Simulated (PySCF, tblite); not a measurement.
# C5H16BN: a rotation path, then NMR shifts on frames

How do NMR shifts of C5H16BN (`[BH3-][N+](C)(C)CCC`) change as the atoms move?

Programs: tblite 0.8.0 and PySCF 2.14.0, with density-fitted response routines of our own. Each step states its level of theory. These are calculated values for one molecule in the gas phase, unless marked as measured. Atoms are numbered from 0 throughout.

## (1) The molecule as given

23 atoms, charge 0, multiplicity 1; geometry from: GFN2-xTB.

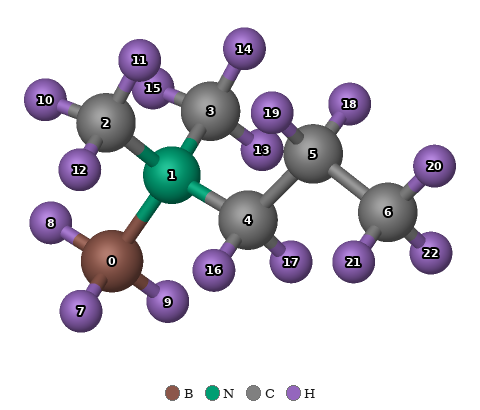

The starting geometry (boron brown, nitrogen teal, carbon grey, hydrogen purple), atoms numbered.

## (2) The rotation path with GFN2-xTB

What the job is given:

```
{"job": {"kind": "neb", "xc": "GFN2-xTB", "basis": "xTB", "atoms": [1, 4, 5, 6], "turn": 120}, "charge": 0, "multiplicity": 1}
B     -1.825053     0.715559    -1.262660
N     -0.893082     0.138406    -0.021401
C     -1.368849    -1.194991     0.331548
C     -1.046049     1.029904     1.123521
C      0.497834     0.103215    -0.490584
C      1.550488    -0.401930     0.498074
C      2.929154    -0.368252    -0.152425
H     -1.683289    -0.042236    -2.172011
H     -2.946390     0.732905    -0.857401
H     -1.416624     1.807397    -1.512257
H     -2.437243    -1.146526     0.529782
H     -0.860296    -1.587077     1.216311
H     -1.210762    -1.867760    -0.508074
H     -0.647451     2.010133     0.872805
H     -0.537714     0.643356     2.010907
H     -2.105452     1.142000     1.343134
H      0.516819    -0.522353    -1.385414
H      0.755389     1.117827    -0.801326
H      1.569653     0.223119     1.392782
H      1.331742    -1.427041     0.802767
H      3.687377    -0.726303     0.539579
H      2.948356    -0.997966    -1.038581
H      3.186688     0.645599    -0.448998
```

Method: GFN2-xTB climbing-image nudged elastic band, gas phase.

Run with:

```sh
> OMP_NUM_THREADS=1 python probes_run.py task.json out
```

One launch serves the whole session: the jobs run in the order shown.

What it wrote:

```text
image   E - E0 / eV
  0      -0.0000
  1       0.0075
  2       0.0243
  3       0.0464
  4       0.0678
  5       0.0822
  6       0.0858
  7       0.0803
  8       0.0728
```

The final band, with the dihedral N1–C4–C5–C6:

```tsv
image	dihedral (°)	energy (eV)	energy (kcal/mol)
0	-180	0.000	0.0
1	-170	0.007	0.2
2	-160	0.024	0.6
3	-150	0.046	1.1
4	-141	0.068	1.6
5	-131	0.082	1.9
6	-121	0.086	2.0
7	-111	0.080	1.9
8	-102	0.073	1.7
```

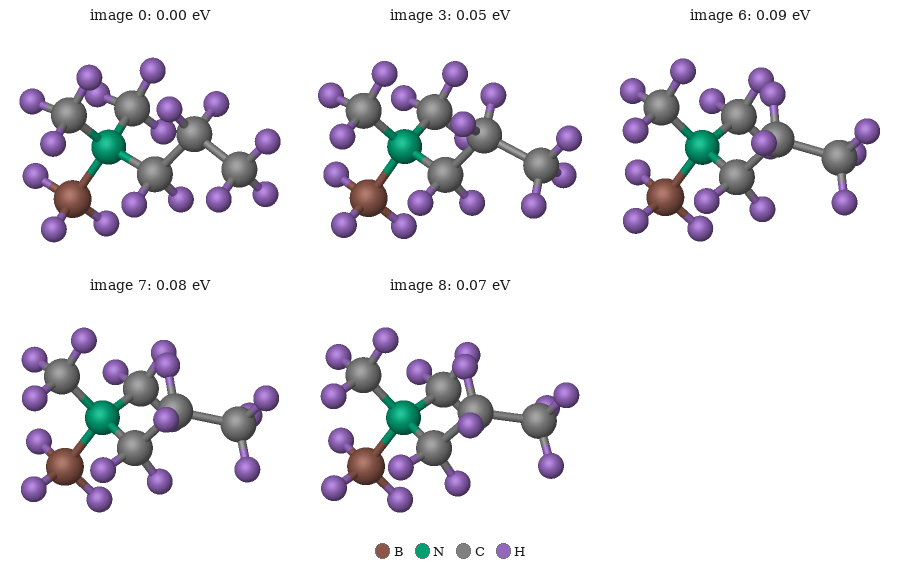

Images along the band.

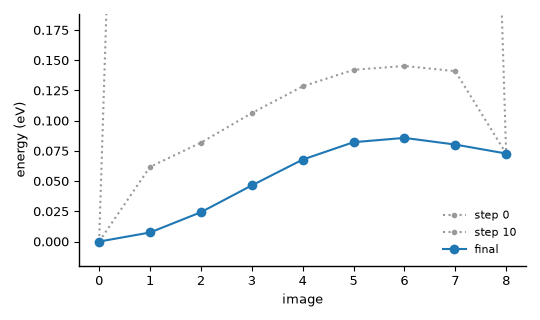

Energy along the band, early and final.

## (3) Nuclear shieldings: image 0, PBE0/pcSseg-1

What the job is given:

```
{"job": {"kind": "nmr", "xc": "PBE0", "basis": "pcSseg-1", "pop": false}, "charge": 0, "multiplicity": 1}
B     -1.825100     0.715600    -1.262700
N     -0.893100     0.138400    -0.021400
C     -1.368800    -1.195000     0.331500
C     -1.046000     1.029900     1.123500
C      0.497800     0.103200    -0.490600
C      1.550500    -0.401900     0.498100
C      2.929200    -0.368300    -0.152400
H     -1.683300    -0.042200    -2.172000
H     -2.946400     0.732900    -0.857400
H     -1.416600     1.807400    -1.512300
H     -2.437200    -1.146500     0.529800
H     -0.860300    -1.587100     1.216300
H     -1.210800    -1.867800    -0.508100
H     -0.647500     2.010100     0.872800
H     -0.537700     0.643400     2.010900
H     -2.105500     1.142000     1.343100
H      0.516800    -0.522400    -1.385400
H      0.755400     1.117800    -0.801300
H      1.569700     0.223100     1.392800
H      1.331700    -1.427000     0.802800
H      3.687400    -0.726300     0.539600
H      2.948400    -0.998000    -1.038600
H      3.186700     0.645600    -0.449000
```

Method: GIAO PBE0/pcSseg-1 NMR shielding, non-relativistic, gas phase.

What it wrote:

```text
coarse grid: 17504 points
cycle   1  E = -279.2547436739  dE =  5.019e-01  |g| = 4.881e-01  |ddm| = 3.839e+00
cycle   2  E = -279.2581084412  dE = -3.365e-03  |g| = 5.210e-01  |ddm| = 9.412e-01
cycle   3  E = -279.3235699580  dE = -6.546e-02  |g| = 7.192e-02  |ddm| = 4.114e-01
cycle   4  E = -279.3245057487  dE = -9.358e-04  |g| = 3.221e-02  |ddm| = 8.657e-02
cycle   5  E = -279.3247475231  dE = -2.418e-04  |g| = 4.567e-03  |ddm| = 3.019e-02
cycle   6  E = -279.3247521667  dE = -4.644e-06  |g| = 1.733e-03  |ddm| = 5.434e-03
final grid: 164192 points
cycle   7  E = -279.3662987467  dE = -8.248e-05  |g| = 1.144e-02  |ddm| = 4.257e-02
cycle   8  E = -279.3662926207  dE =  6.126e-06  |g| = 1.245e-02  |ddm| = 2.008e-02
cycle   9  E = -279.3663332164  dE = -4.060e-05  |g| = 8.181e-04  |ddm| = 1.073e-02
cycle  10  E = -279.3663333505  dE = -1.341e-07  |g| = 3.316e-04  |ddm| = 9.061e-04
cycle  11  E = -279.3663333712  dE = -2.070e-08  |g| = 7.571e-05  |ddm| = 2.176e-04
cycle  12  E = -279.3663333724  dE = -1.214e-09  |g| = 2.417e-05  |ddm| = 8.685e-05
cycle  13  E = -279.3663333726  dE = -1.480e-10  |g| = 3.234e-06  |ddm| = 2.346e-05
converged SCF energy = -279.3663333726

GIAO shielding tensors (ppm)
atom      isotropic    diamagn.    paramagn.     s11        s22        s33       span
  0 B      111.532     190.121     -78.590     87.107     92.410    155.078     67.971
  1 N      212.162     320.668    -108.507    193.726    219.864    222.895     29.169
  2 C      137.977     249.877    -111.900    109.974    120.373    183.584     73.610
  3 C      137.989     249.865    -111.876    109.954    120.403    183.608     73.654
  4 C      120.077     251.935    -131.858     90.190    105.211    164.831     74.641
  5 C      167.747     250.016     -82.269    160.814    170.428    171.998     11.184
  6 C      173.527     245.206     -71.680    164.854    167.004    188.722     23.868
  7 H       29.595      32.036      -2.440     26.281     27.108     35.397      9.116
  8 H       29.657      32.302      -2.644     26.676     26.917     35.379      8.702
  9 H       29.595      32.037      -2.442     26.280     27.108     35.395      9.115
 10 H       28.854      30.959      -2.105     24.891     26.853     34.818      9.926
 11 H       29.444      32.482      -3.038     24.845     28.345     35.141     10.296
 12 H       29.326      31.815      -2.488     26.055     26.281     35.643      9.588
 13 H       29.328      31.814      -2.485     26.058     26.282     35.645      9.588
 14 H       29.443      32.475      -3.031     24.847     28.338     35.144     10.297
 15 H       28.851      30.952      -2.101     24.886     26.852     34.814      9.928
 16 H       28.916      34.910      -5.994     23.758     30.443     32.548      8.790
 17 H       28.920      34.915      -5.994     23.759     30.446     32.556      8.797
 18 H       30.347      33.134      -2.787     24.608     31.574     34.859     10.251
 19 H       30.346      33.132      -2.787     24.605     31.570     34.861     10.256
 20 H       30.399      27.310       3.089     25.554     27.554     38.087     12.533
 21 H       30.896      29.163       1.733     26.240     29.075     37.372     11.132
 22 H       30.895      29.163       1.732     26.241     29.071     37.373     11.132
```

It took 85 s on 1 thread of Intel Xeon at 2.50GHz, shared host; peak memory 0.89 GiB.

The references, computed at this level on geometries of the same kind, shield at (ppm): 1H TMS 31.72, 13C TMS 186.9, 15N NH3 267.7, 11B BF3·OEt2 100.1. Their shielding less the atom's gives the shift. The references are single molecules in the gas phase, so shifts against H2O, NH3, PH3, H3PO4 or CFCl3 are not on the usual liquid scales and can be off by tens of ppm. Each atom is listed at this fixed geometry, with no averaging over motion; a spectrum would average atoms that exchange fast.

```tsv
atoms	environment	σ (ppm)	δ (ppm)
C4	sp3 CH2 bonded to N	120.1	66.8
C2	methyl carbon bonded to N	138.0	48.9
C3	methyl carbon bonded to N	138.0	48.9
C5	sp3 CH2	167.7	19.2
C6	methyl carbon	173.5	13.4
H15	hydrogen on a methyl carbon bonded to N	28.85	2.87
H10	hydrogen on a methyl carbon bonded to N	28.85	2.86
H16	hydrogen on an sp3 CH2 bonded to N	28.92	2.80
H17	hydrogen on an sp3 CH2 bonded to N	28.92	2.80
H12	hydrogen on a methyl carbon bonded to N	29.33	2.39
H13	hydrogen on a methyl carbon bonded to N	29.33	2.39
H14	hydrogen on a methyl carbon bonded to N	29.44	2.27
H11	hydrogen on a methyl carbon bonded to N	29.44	2.27
H9	hydrogen on a boron bonded to N	29.59	2.12
H7	hydrogen on a boron bonded to N	29.60	2.12
H8	hydrogen on a boron bonded to N	29.66	2.06
H19	hydrogen on an sp3 CH2	30.35	1.37
H18	hydrogen on an sp3 CH2	30.35	1.37
H20	hydrogen on a methyl carbon	30.40	1.32
H22	hydrogen on a methyl carbon	30.89	0.82
H21	hydrogen on a methyl carbon	30.90	0.82
B0	boron bonded to N, 3 H	111.5	-11.5
N1	donor nitrogen of a Lewis adduct	212.2	55.6
```

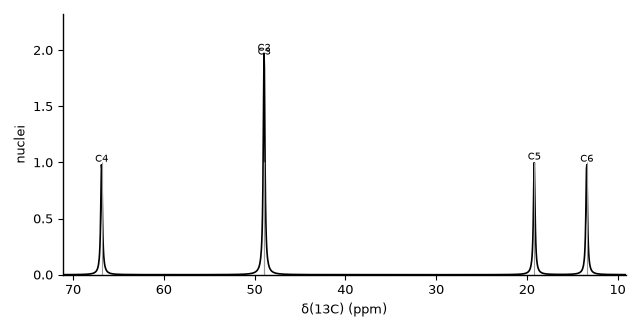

13C lines at the computed shifts, without couplings. Lines are broadened to a width of 0.21 ppm (Lorentzian).

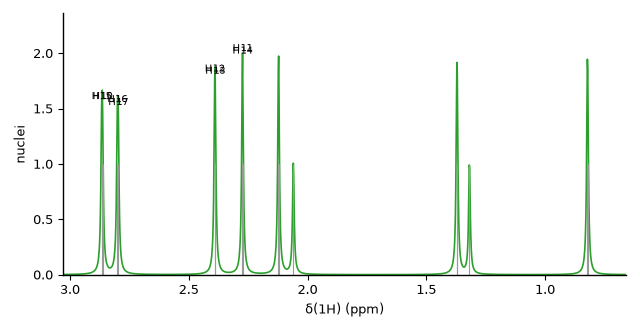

1H lines at the computed shifts, without couplings. Lines are broadened to a width of 0.01 ppm (Lorentzian).

## (4) Shielding tensors: image 3, PBE0/pcSseg-1

What the job is given:

```
{"job": {"kind": "nmr", "xc": "PBE0", "basis": "pcSseg-1", "pop": false}, "charge": 0, "multiplicity": 1}
B     -1.829000     0.701000    -1.264000
N     -0.885700     0.102800    -0.037600
C     -1.459800    -1.157200     0.420800
C     -0.888000     1.076700     1.050600
C      0.465400    -0.091500    -0.578600
C      1.529200    -0.637500     0.383600
C      2.908000    -0.121200    -0.015800
H     -1.823600    -0.121700    -2.126700
H     -2.916600     0.867500    -0.804500
H     -1.318700     1.723400    -1.603200
H     -2.501800    -0.992200     0.685900
H     -0.925500    -1.557100     1.286800
H     -1.429500    -1.883200    -0.388600
H     -0.397800     1.990700     0.722900
H     -0.386000     0.698100     1.944900
H     -1.917400     1.318600     1.303600
H      0.377100    -0.753100    -1.442000
H      0.785100     0.879200    -0.959300
H      1.325200    -0.318200     1.405900
H      1.533300    -1.729100     0.372900
H      3.676200    -0.509400     0.649700
H      3.146800    -0.424700    -1.032200
H      2.928500     0.965400     0.034800
```

Level: GIAO PBE0/pcSseg-1 NMR shielding, non-relativistic, gas phase.

What it wrote:

```text
coarse grid: 17504 points
cycle   1  E = -279.2514101323  dE =  4.960e-01  |g| = 4.885e-01  |ddm| = 3.836e+00
cycle   2  E = -279.2547742426  dE = -3.364e-03  |g| = 5.214e-01  |ddm| = 9.431e-01
cycle   3  E = -279.3203575849  dE = -6.558e-02  |g| = 7.181e-02  |ddm| = 4.113e-01
cycle   4  E = -279.3212888556  dE = -9.313e-04  |g| = 3.223e-02  |ddm| = 8.606e-02
cycle   5  E = -279.3215304396  dE = -2.416e-04  |g| = 4.630e-03  |ddm| = 2.985e-02
cycle   6  E = -279.3215351971  dE = -4.757e-06  |g| = 1.752e-03  |ddm| = 5.503e-03
final grid: 164192 points
cycle   7  E = -279.3639680727  dE = -8.560e-05  |g| = 1.166e-02  |ddm| = 4.196e-02
cycle   8  E = -279.3639612388  dE =  6.834e-06  |g| = 1.277e-02  |ddm| = 2.078e-02
cycle   9  E = -279.3640039170  dE = -4.268e-05  |g| = 8.734e-04  |ddm| = 1.101e-02
cycle  10  E = -279.3640040701  dE = -1.531e-07  |g| = 3.447e-04  |ddm| = 9.362e-04
cycle  11  E = -279.3640040922  dE = -2.213e-08  |g| = 7.884e-05  |ddm| = 2.239e-04
cycle  12  E = -279.3640040935  dE = -1.315e-09  |g| = 2.529e-05  |ddm| = 9.238e-05
cycle  13  E = -279.3640040937  dE = -1.611e-10  |g| = 3.371e-06  |ddm| = 2.481e-05
converged SCF energy = -279.3640040937

GIAO shielding tensors (ppm)
atom      isotropic    diamagn.    paramagn.     s11        s22        s33       span
  0 B      111.361     190.187     -78.827     86.817     92.317    154.948     68.130
  1 N      212.139     320.761    -108.622    194.065    219.385    222.966     28.901
  2 C      138.575     249.433    -110.858    111.044    120.440    184.241     73.197
  3 C      139.362     250.006    -110.644    110.644    122.128    185.315     74.671
  4 C      120.657     251.691    -131.034     89.931    107.287    164.754     74.822
  5 C      168.591     249.969     -81.378    161.012    170.219    174.541     13.529
  6 C      171.432     245.637     -74.204    155.230    172.052    187.015     31.784
  7 H       29.587      32.038      -2.452     26.285     27.105     35.370      9.084
  8 H       29.649      32.259      -2.610     26.658     26.905     35.385      8.727
  9 H       29.627      32.059      -2.432     26.276     27.108     35.499      9.223
 10 H       28.946      30.716      -1.769     24.934     26.783     35.121     10.187
 11 H       29.605      32.120      -2.515     25.047     28.326     35.440     10.393
 12 H       29.286      31.524      -2.238     25.882     26.308     35.668      9.786
 13 H       29.445      32.044      -2.599     26.193     26.446     35.697      9.504
 14 H       29.337      32.577      -3.240     24.778     28.382     34.850     10.072
 15 H       28.861      31.074      -2.213     24.811     26.950     34.820     10.009
 16 H       28.486      34.327      -5.841     23.740     29.815     31.904      8.165
 17 H       29.262      35.361      -6.099     23.537     30.692     33.556     10.018
 18 H       30.374      33.894      -3.520     24.897     31.803     34.422      9.525
 19 H       30.354      32.361      -2.007     25.022     30.100     35.938     10.916
 20 H       30.462      27.434       3.027     25.587     27.486     38.311     12.723
 21 H       30.748      28.889       1.858     26.225     28.746     37.272     11.047
 22 H       30.950      29.929       1.020     26.298     29.692     36.859     10.561
```

It took 87 s on 1 thread of Intel Xeon at 2.50GHz, shared host; peak memory 0.9 GiB.

Key values: δ C4 66.3, C2 48.4, C3 47.6, C5 18.3, H16 3.23, H15 2.86 ppm.

## (5) Shielding tensors: image 6, PBE0/pcSseg-1

What the job is given:

```
{"job": {"kind": "nmr", "xc": "PBE0", "basis": "pcSseg-1", "pop": false}, "charge": 0, "multiplicity": 1}
B     -1.837400     0.691200    -1.255300
N     -0.853400     0.081400    -0.067100
C     -1.494000    -1.100600     0.499300
C     -0.689300     1.104800     0.961100
C      0.430000    -0.258200    -0.694800
C      1.530700    -0.806400     0.231100
C      2.775500     0.074700     0.196400
H     -1.958800    -0.172100    -2.068600
H     -2.871900     0.967300    -0.730900
H     -1.277400     1.650700    -1.687200
H     -2.497400    -0.835500     0.824200
H     -0.937600    -1.504900     1.349200
H     -1.578700    -1.866800    -0.268100
H     -0.168200     1.962100     0.540800
H     -0.134600     0.734700     1.827200
H     -1.672400     1.436700     1.286900
H      0.211300    -0.973800    -1.488300
H      0.781400     0.650400    -1.184600
H      1.173400    -0.873000     1.259100
H      1.803300    -1.817900    -0.074300
H      3.554000    -0.326600     0.842500
H      3.166700     0.125400    -0.817200
H      2.539800     1.083200     0.528700
```

Level: GIAO PBE0/pcSseg-1 NMR shielding, non-relativistic, gas phase.

What it wrote:

```text
coarse grid: 17504 points
cycle   1  E = -279.2490873287  dE =  4.961e-01  |g| = 4.884e-01  |ddm| = 3.834e+00
cycle   2  E = -279.2533023317  dE = -4.215e-03  |g| = 5.175e-01  |ddm| = 9.417e-01
cycle   3  E = -279.3181283613  dE = -6.483e-02  |g| = 7.035e-02  |ddm| = 4.090e-01
cycle   4  E = -279.3190095465  dE = -8.812e-04  |g| = 3.216e-02  |ddm| = 8.413e-02
cycle   5  E = -279.3192484227  dE = -2.389e-04  |g| = 4.785e-03  |ddm| = 2.925e-02
cycle   6  E = -279.3192534613  dE = -5.039e-06  |g| = 1.789e-03  |ddm| = 5.695e-03
final grid: 164192 points
cycle   7  E = -279.3617299497  dE = -8.510e-05  |g| = 1.120e-02  |ddm| = 4.317e-02
cycle   8  E = -279.3617231732  dE =  6.777e-06  |g| = 1.235e-02  |ddm| = 2.017e-02
cycle   9  E = -279.3617631043  dE = -3.993e-05  |g| = 9.928e-04  |ddm| = 1.080e-02
cycle  10  E = -279.3617633017  dE = -1.974e-07  |g| = 3.561e-04  |ddm| = 9.993e-04
cycle  11  E = -279.3617633249  dE = -2.320e-08  |g| = 8.207e-05  |ddm| = 2.308e-04
cycle  12  E = -279.3617633263  dE = -1.445e-09  |g| = 2.482e-05  |ddm| = 9.431e-05
cycle  13  E = -279.3617633265  dE = -1.548e-10  |g| = 3.564e-06  |ddm| = 2.428e-05
converged SCF energy = -279.3617633265

GIAO shielding tensors (ppm)
atom      isotropic    diamagn.    paramagn.     s11        s22        s33       span
  0 B      111.412     190.090     -78.679     86.974     92.354    154.907     67.934
  1 N      212.081     320.697    -108.616    194.294    219.461    222.488     28.194
  2 C      138.794     249.081    -110.287    111.057    120.176    185.149     74.092
  3 C      140.219     250.356    -110.137    112.433    122.910    185.314     72.880
  4 C      121.519     250.862    -129.343     94.316    110.322    159.919     65.603
  5 C      168.902     249.810     -80.908    162.179    165.900    178.626     16.447
  6 C      168.826     246.496     -77.670    151.276    168.581    186.620     35.344
  7 H       29.606      31.981      -2.375     26.286     27.079     35.454      9.168
  8 H       29.658      32.123      -2.465     26.636     26.896     35.443      8.807
  9 H       29.634      31.954      -2.319     26.337     27.042     35.524      9.187
 10 H       28.969      30.570      -1.602     24.915     26.803     35.187     10.272
 11 H       29.506      31.899      -2.393     24.887     28.393     35.238     10.351
 12 H       29.394      31.306      -1.912     25.843     26.363     35.978     10.135
 13 H       29.385      32.161      -2.776     25.982     26.753     35.422      9.440
 14 H       29.451      32.712      -3.261     25.207     28.406     34.741      9.534
 15 H       28.906      31.186      -2.280     24.826     26.942     34.949     10.123
 16 H       28.398      34.083      -5.685     23.210     29.706     32.278      9.068
 17 H       29.201      34.898      -5.697     23.665     30.682     33.257      9.593
 18 H       30.452      33.982      -3.530     25.726     31.605     34.025      8.299
 19 H       30.280      31.690      -1.410     24.730     29.332     36.777     12.047
 20 H       30.567      27.768       2.799     25.698     27.451     38.553     12.855
 21 H       30.693      29.199       1.494     26.420     28.555     37.104     10.684
 22 H       30.859      30.638       0.221     26.162     30.593     35.821      9.659
```

Wall time 88 s (1 thread of Intel Xeon at 2.50GHz, shared host); peak memory 0.96 GiB.

This run: δ C4 65.4, C2 48.1, C3 46.7, C6 18.1, H16 3.32, H15 2.81 ppm.

(Continued in part 2 of 2.)
